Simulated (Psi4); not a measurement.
# UB3LYP/cc-pVTZ run of CBrCl (SMILES Cl[C]Br)

Aim: the vertical ionisation energy of CBrCl at UB3LYP/cc-pVTZ, from 2 runs. 

Program for the calculation: Psi4 1.11.

2 further runs of the same task are left out: 2 set aside as unsound or not needed.

## 1. Starting point

The species is CBrCl (3 atoms), meant as a triplet with charge 0. SMILES: `Cl[C]Br`. Geometry: relaxed at GFN2-xTB.

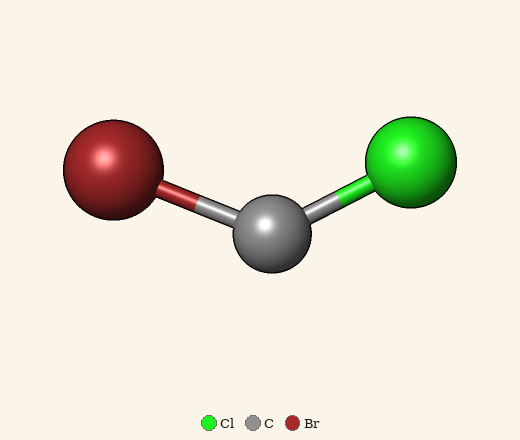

Viewed from a chosen angle; chlorine green, carbon grey, bromine red.

## 2. Energy and gradient at UB3LYP/cc-pVTZ

The input, cbrcl.xyz:

```xyz
3
CBrCl
Cl     0.841840    -1.267140     0.326710
C     -0.349610    -0.272890    -0.220590
Br    -0.492230     1.540030    -0.106120
```

The input, cbrcl.py:

```python
import psi4

psi4.set_memory(1600000000)
psi4.set_num_threads(1)
psi4.core.set_output_file('psi4.out', False)

with open('cbrcl.xyz') as f:
    atoms = ''.join(f.readlines()[2:])
m = psi4.geometry('0 3\n' + atoms + 'symmetry c1\nno_reorient\nno_com')

psi4.set_options({
    'basis': 'cc-pVTZ',
    'reference': 'uks',
    'puream': True,
    'e_convergence': 1e-09,
    'd_convergence': 1e-08,
    'scf_type': 'pk',
    'dft_radial_points': 99,
    'dft_spherical_points': 590,
    'maxiter': 200,
})

e, wfn = psi4.gradient('b3lyp', return_wfn=True)
psi4.oeprop(wfn, 'MAYER_INDICES', 'LOWDIN_CHARGES', 'DIPOLE')
print('gradient / Eh bohr^-1')
print(e.np.round(6))
print(f'energy = {wfn.energy():.10f} Eh')
```

Started as:

```bash
python cbrcl.py
```

psi4.out:

```text
gradient() will perform analytic gradient computation.

   => Loading Basis Set <=

    Name: CC-PVTZ
    Role: ORBITAL
    Keyword: BASIS

         ---------------------------------------------------------
                                   SCF
                              UKS Reference
                        1 Threads,   1525 MiB Core
         ---------------------------------------------------------

  ==> Geometry <==

    Molecular point group: c1
    Full point group: C1

    Geometry (in Angstrom), charge = 0, multiplicity = 3:

       Center              X                  Y                   Z               Mass
    ------------   -----------------  -----------------  -----------------  -----------------
         CL           0.841840000000    -1.267140000000     0.326710000000    34.968852682000
         C           -0.349610000000    -0.272890000000    -0.220590000000    12.000000000000
         BR          -0.492230000000     1.540030000000    -0.106120000000    78.918337600000

  Running in c1 symmetry.

  Rotational constants: A =      1.96993  B =      0.05890  C =      0.05719 [cm^-1]
  Rotational constants: A =  59057.02875  B =   1765.64559  C =   1714.38996 [MHz]
  Nuclear repulsion =  194.127063731705590

  Charge       = 0
  Multiplicity = 3
  Electrons    = 58
  Nalpha       = 30
  Nbeta        = 28

  ==> Algorithm <==

  SCF Algorithm Type is PK.
  DIIS enabled.
  MOM disabled.
  Fractional occupation disabled.
  Guess Type is SAD.
  Energy threshold   = 1.00e-09
  Density threshold  = 1.00e-08
  Integral threshold = 1.00e-12

  ==> Primary Basis <==

  Basis Set: CC-PVTZ
    Blend: CC-PVTZ
    Number of shells: 37
    Number of basis functions: 107
    Number of Cartesian functions: 123
    Spherical Harmonics?: true
    Max angular momentum: 3

  ==> DFT Potential <==

   => LibXC <=

    Version 7.1.2

   => Composite Functional: B3LYP <=

    B3LYP Hyb-GGA Exchange-Correlation Functional

    Deriv               =              1
    GGA                 =           TRUE
    Meta                =          FALSE

    Exchange Hybrid     =           TRUE
    MP2 Hybrid          =          FALSE

   => Exchange Functionals <=

    0.0800   Slater exchange
    0.7200         Becke 88

   => Exact (HF) Exchange <=

    0.2000               HF

   => Correlation Functionals <=

    0.1900   Vosko, Wilk & Nusair (VWN5_RPA)
    0.8100   Lee, Yang & Parr

   => LibXC Density Thresholds  <==

    XC_HYB_GGA_XC_B3LYP:  1.00E-15

   => Molecular Quadrature <=

    Radial Scheme          =       TREUTLER
    Pruning Scheme         =           NONE
    Nuclear Scheme         =       TREUTLER

    Blocking Scheme        =         OCTREE
    BS radius alpha        =              1
    Pruning alpha          =              1
    Radial Points          =             99
    Spherical Points       =            590
    Total Points           =         161663
    Total Blocks           =           1269
    Max Points             =            256
    Max Functions          =            107
    Weights Tolerance      =       1.00E-15

  ==> Integral Setup <==

  Using in-core PK algorithm.
   Calculation information:
      Number of atoms:                   3
      Number of AO shells:              37
      Number of primitives:            205
      Number of atomic orbitals:       123
      Number of basis functions:       107

      Integral cutoff                 1.00e-12
      Number of threads:                 1

  Performing in-core PK
  Using 33391062 doubles for integral storage.
  We computed 243973 shell quartets total.
  Whereas there are 247456 unique shell quartets.

  ==> DiskJK: Disk-Based J/K Matrices <==

    J tasked:                  Yes
    K tasked:                  Yes
    wK tasked:                  No
    Memory [MiB]:             1000
    Schwarz Cutoff:          1E-12

  Cached 25.1% of DFT collocation blocks in 0.110 [GiB].

  Minimum eigenvalue in the overlap matrix is 2.1792655878E-03.
  Reciprocal condition number of the overlap matrix is 5.0906534249E-04.
    Using symmetric orthogonalization.

  ==> Pre-Iterations <==

  SCF Guess: Superposition of Atomic Densities via on-the-fly atomic UHF (no occupation information).

   -------------------------
    Irrep   Nso     Nmo
   -------------------------
     A        107     107
   -------------------------
    Total     107     107
   -------------------------

  ==> Iterations <==

                        Total Energy        Delta E     RMS |[F,P]|

   @UKS iter SAD: -3071.02623759689322   -3.07103e+03   0.00000e+00
   @UKS iter   1: -3072.15555619937413   -1.12932e+00   1.08555e-02 DIIS/ADIIS
   @UKS iter   2: -3072.12525933749521    3.02969e-02   9.89404e-03 DIIS/ADIIS
   @UKS iter   3: -3072.41336640160716   -2.88107e-01   2.28853e-03 DIIS/ADIIS
   @UKS iter   4: -3072.44254001253330   -2.91736e-02   6.50009e-04 DIIS/ADIIS
   @UKS iter   5: -3072.44468726382820   -2.14725e-03   2.55537e-04 DIIS/ADIIS
   @UKS iter   6: -3072.44514415946969   -4.56896e-04   6.74101e-05 DIIS
   @UKS iter   7: -3072.44518068134539   -3.65219e-05   1.93492e-05 DIIS
   @UKS iter   8: -3072.44518513097046   -4.44963e-06   4.16215e-06 DIIS
   @UKS iter   9: -3072.44518533907421   -2.08104e-07   2.07097e-06 DIIS
   @UKS iter  10: -3072.44518537879685   -3.97226e-08   5.28513e-07 DIIS
   @UKS iter  11: -3072.44518538155990   -2.76304e-09   9.49594e-08 DIIS
   @UKS iter  12: -3072.44518538163948   -7.95808e-11   3.48893e-08 DIIS
   @UKS iter  13: -3072.44518538165084   -1.13687e-11   9.74932e-09 DIIS
  Energy and wave function converged.

  ==> Post-Iterations <==

   Electrons on quadrature grid:
      Nalpha   =   29.9999999554 ; deviation = -4.461e-08
      Nbeta    =   28.0000000270 ; deviation = 2.702e-08
      Ntotal   =   57.9999999824 ; deviation = -1.759e-08

   @Spin Contamination Metric:   7.811205131E-03
   @S^2 Expected:                2.000000000E+00
   @S^2 Observed:                2.007811205E+00
   @S   Expected:                1.000000000E+00
   @S   Observed:                1.000000000E+00

    Orbital Energies [Eh]
    ---------------------

    Alpha Occupied:

       1A   -482.901095     2A   -101.608820     3A    -62.548740
       4A    -56.364930     5A    -56.361522     6A    -56.361482
       7A    -10.295474     8A     -9.513587     9A     -8.738063
      10A     -7.276326    11A     -7.268607    12A     -7.268560
      13A     -6.566803    14A     -6.555812    15A     -6.555463
      16A     -2.682229    17A     -2.678934    18A     -2.678656
      19A     -2.669860    20A     -2.669858    21A     -0.929869
      22A     -0.837498    23A     -0.613935    24A     -0.475244
      25A     -0.425440    26A     -0.424749    27A     -0.344069
      28A     -0.334476    29A     -0.270033    30A     -0.212065

    Alpha Virtual:

      31A     -0.026562    32A      0.063527    33A      0.198964
      34A      0.223909    35A      0.231596    36A      0.235764
      37A      0.246524    38A      0.287825    39A      0.291195
      40A      0.298171    41A      0.316971    42A      0.319654
      43A      0.343361    44A      0.354766    45A      0.362755
      46A      0.401148    47A      0.428716    48A      0.464393
      49A      0.514863    50A      0.547169    51A      0.608773
      52A      0.683226    53A      0.719473    54A      0.822027
      55A      0.891322    56A      0.961454    57A      0.973925
      58A      1.051844    59A      1.175862    60A      1.448059
      61A      1.448199    62A      1.463817    63A      1.466620
      64A      1.525956    65A      1.557479    66A      1.591648
      67A      1.677445    68A      1.694609    69A      1.695745
      70A      1.728272    71A      1.758634    72A      1.799758
      73A      1.818905    74A      1.865724    75A      1.870894
      76A      1.880908    77A      1.909477    78A      1.930507
      79A      1.966530    80A      1.986837    81A      2.033923
      82A      2.034397    83A      2.057139    84A      2.126291
      85A      2.152736    86A      2.179173    87A      2.197649
      88A      2.285616    89A      2.351705    90A      2.491454
      91A      2.581141    92A      2.690337    93A      2.713559
      94A      2.758280    95A      2.927563    96A      2.978562
      97A      3.005811    98A      3.036881    99A      3.237231
     100A      3.242214   101A      3.403351   102A      3.509376
     103A      3.550402   104A      3.596490   105A      3.960371
     106A      4.908817   107A      6.729701

    Beta Occupied:

       1A   -482.900340     2A   -101.606800     3A    -62.548229
       4A    -56.364055     5A    -56.360843     6A    -56.360581
       7A    -10.268020     8A     -9.511606     9A     -8.736816
      10A     -7.274087    11A     -7.265808    12A     -7.264885
      13A     -6.565276    14A     -6.554562    15A     -6.553813
      16A     -2.680925    17A     -2.677666    18A     -2.677053
      19A     -2.668542    20A     -2.668535    21A     -0.909666
      22A     -0.824437    23A     -0.568234    24A     -0.455231
      25A     -0.390935    26A     -0.388512    27A     -0.327681
      28A     -0.324307

    Beta Virtual:

      29A     -0.127860    30A     -0.066971    31A     -0.003191
      32A      0.085684    33A      0.206307    34A      0.229868
      35A      0.237384    36A      0.240259    37A      0.250914
      38A      0.296757    39A      0.306142    40A      0.323935
      41A      0.326094    42A      0.330490    43A      0.368778
      44A      0.376660    45A      0.395179    46A      0.415130
      47A      0.439356    48A      0.483341    49A      0.542585
      50A      0.562073    51A      0.625451    52A      0.702591
      53A      0.739779    54A      0.861851    55A      0.921425
      56A      0.981366    57A      1.005292    58A      1.067596
      59A      1.201855    60A      1.456188    61A      1.456302
      62A      1.475043    63A      1.478319    64A      1.544091
      65A      1.571202    66A      1.601978    67A      1.688209
      68A      1.702094    69A      1.704065    70A      1.736086
      71A      1.768365    72A      1.814956    73A      1.826984
      74A      1.874678    75A      1.881173    76A      1.890101
      77A      1.922792    78A      1.955434    79A      2.001828
      80A      2.013394    81A      2.046467    82A      2.047048
      83A      2.084090    84A      2.146251    85A      2.187274
      86A      2.190883    87A      2.205752    88A      2.305059
      89A      2.382590    90A      2.518027    91A      2.621374
      92A      2.715031    93A      2.781437    94A      2.808537
      95A      2.969435    96A      3.046639    97A      3.107272
      98A      3.138900    99A      3.269329   100A      3.308243
     101A      3.446657   102A      3.551343   103A      3.589407
     104A      3.632314   105A      3.981517   106A      4.920566
     107A      6.761009

    Final Occupation by Irrep:
              A
    DOCC [    28 ]
    SOCC [     2 ]
    NA   [    30 ]
    NB   [    28 ]

  @UKS Final Energy: -3072.44518538165084

   => Energetics <=

    Nuclear Repulsion Energy =            194.1270637317055900
    One-Electron Energy =               -4654.2261707985089743
    Two-Electron Energy =                1488.1749882464548591
    DFT Exchange-Correlation Energy =    -100.5210665613019785
    Empirical Dispersion Energy =           0.0000000000000000
    VV10 Nonlocal Energy =                  0.0000000000000000
    Total Energy =                      -3072.4451853816508446

  UHF NO Occupations:
  HONO-2 :   28  A 1.9987345
  HONO-1 :   29  A 1.0000000
  HONO-0 :   30  A 1.0000000
  LUNO+0 :   31  A 0.0012655
  LUNO+1 :   32  A 0.0009778
  LUNO+2 :   33  A 0.0009360
  LUNO+3 :   34  A 0.0003892

Computation Completed

Properties will be evaluated at   0.000000,   0.000000,   0.000000 [a0]

Properties computed using the SCF density matrix

 Multipole Moments:

 ------------------------------------------------------------------------------------
     Multipole            Electronic (a.u.)      Nuclear  (a.u.)        Total (a.u.)
 ------------------------------------------------------------------------------------

 L = 1.  Multiply by 2.5417464519 to convert [e a0] to [Debye]
 Dipole X            :          9.6098105           -9.4758994            0.1339111
 Dipole Y            :        -57.9599708           58.0567896            0.0968188
 Dipole Z            :         -0.8920485            0.9757223            0.0836738
 Magnitude           :                                                    0.1852225

 ------------------------------------------------------------------------------------

	total time  =         31 seconds =       0.52 minutes

         ------------------------------------------------------------
                                   SCF GRAD
         ------------------------------------------------------------

  ==> Geometry <==

    Molecular point group: c1
    Full point group: C1

    Geometry (in Angstrom), charge = 0, multiplicity = 3:

       Center              X                  Y                   Z               Mass
    ------------   -----------------  -----------------  -----------------  -----------------
         CL           0.841840000000    -1.267140000000     0.326710000000    34.968852682000
         C           -0.349610000000    -0.272890000000    -0.220590000000    12.000000000000
         BR          -0.492230000000     1.540030000000    -0.106120000000    78.918337600000

  Nuclear repulsion =  194.127063731705590

  ==> Basis Set <==

  Basis Set: CC-PVTZ
    Blend: CC-PVTZ
    Number of shells: 37
    Number of basis functions: 107
    Number of Cartesian functions: 123
    Spherical Harmonics?: true
    Max angular momentum: 3

  ==> DirectJKGrad: Integral-Direct SCF Gradients <==

    Gradient:                    1
    J tasked:                  Yes
    K tasked:                  Yes
    wK tasked:                  No
    Integrals threads:           1
    Schwarz Cutoff:          1E-12

  ==> DFT Potential <==

   => LibXC <=

    Version 7.1.2

   => Composite Functional: B3LYP <=

    B3LYP Hyb-GGA Exchange-Correlation Functional

    Deriv               =              1
    GGA                 =           TRUE
    Meta                =          FALSE

    Exchange Hybrid     =           TRUE
    MP2 Hybrid          =          FALSE

   => Exchange Functionals <=

    0.0800   Slater exchange
    0.7200         Becke 88

   => Exact (HF) Exchange <=

    0.2000               HF

   => Correlation Functionals <=

    0.1900   Vosko, Wilk & Nusair (VWN5_RPA)
    0.8100   Lee, Yang & Parr

   => LibXC Density Thresholds  <==

    XC_HYB_GGA_XC_B3LYP:  1.00E-15

   => Molecular Quadrature <=

    Radial Scheme          =       TREUTLER
    Pruning Scheme         =           NONE
    Nuclear Scheme         =       TREUTLER

    Blocking Scheme        =         OCTREE
    BS radius alpha        =              1
    Pruning alpha          =              1
    Radial Points          =             99
    Spherical Points       =            590
    Total Points           =         161663
    Total Blocks           =           1269
    Max Points             =            256
    Max Functions          =            107
    Weights Tolerance      =       1.00E-15

  -Total Gradient:
     Atom            X                  Y                   Z
    ------   -----------------  -----------------  -----------------
       1       -0.012762880243     0.011394875831    -0.005783612248
       2        0.011468276989    -0.001130882000     0.006164724626
       3        0.001295838019    -0.010269042851    -0.000380972164

	total time  =         82 seconds =       1.37 minutes

Properties will be evaluated at   0.000000,   0.000000,   0.000000 [a0]
OEProp: No title given, name of density matrix used for the following properties is 'SCF alpha density'

 Multipole Moments:

 ------------------------------------------------------------------------------------
     Multipole            Electronic (a.u.)      Nuclear  (a.u.)        Total (a.u.)
 ------------------------------------------------------------------------------------

 L = 1.  Multiply by 2.5417464519 to convert [e a0] to [Debye]
 Dipole X            :          9.6098105           -9.4758994            0.1339111
 Dipole Y            :        -57.9599708           58.0567896            0.0968188
 Dipole Z            :         -0.8920485            0.9757223            0.0836738
 Magnitude           :                                                    0.1852225

 ------------------------------------------------------------------------------------
  Lowdin Charges: (a.u.)
   Center  Symbol    Alpha    Beta     Spin     Total
       1    CL     8.46226  8.16533  0.29692  0.37241
       2     C     4.03885  2.62924  1.40960 -0.66809
       3    BR    17.49890 17.20543  0.29347  0.29568

  Total alpha = 30.00000, Total beta = 28.00000, Total charge =  0.00000

  Mayer Bond Indices:

  Total Bond Index:
  Irrep: 1 Size: 3 x 3

                 1                   2                   3

    1     0.00000000000000     1.31415992828394     0.08135054040213
    2     1.31415992828394     0.00000000000000     1.25014682650159
    3     0.08135054040213     1.25014682650159     0.00000000000000

  Alpha Contribution:
  Irrep: 1 Size: 3 x 3

                 1                   2                   3

    1     0.00000000000000     0.50830691165543     0.03475092079970
    2     0.50830691165543     0.00000000000000     0.49908959596965
    3     0.03475092079970     0.49908959596965     0.00000000000000

  Beta Contribution:
  Irrep: 1 Size: 3 x 3

                 1                   2                   3

    1     0.00000000000000     0.80585301662851     0.04659961960243
    2     0.80585301662851     0.00000000000000     0.75105723053195
    3     0.04659961960243     0.75105723053195     0.00000000000000

  Atomic Valences:

 #  #
 Irrep: 1
      1:    1.395510468686064
      2:    2.564306754785528
      3:    1.331497366903717
```

The script printed:

```text
gradient / Eh bohr^-1
[[-0.012763  0.011395 -0.005784]
 [ 0.011468 -0.001131  0.006165]
 [ 0.001296 -0.010269 -0.000381]]
energy = -3072.4451853817 Eh
```

Run time: 1.9 min. Hardware: 1 thread of Intel Xeon 6975P-C (Granite Rapids), shared host; peak memory 1.4 GiB.

(Continued in part 2 of 2.)
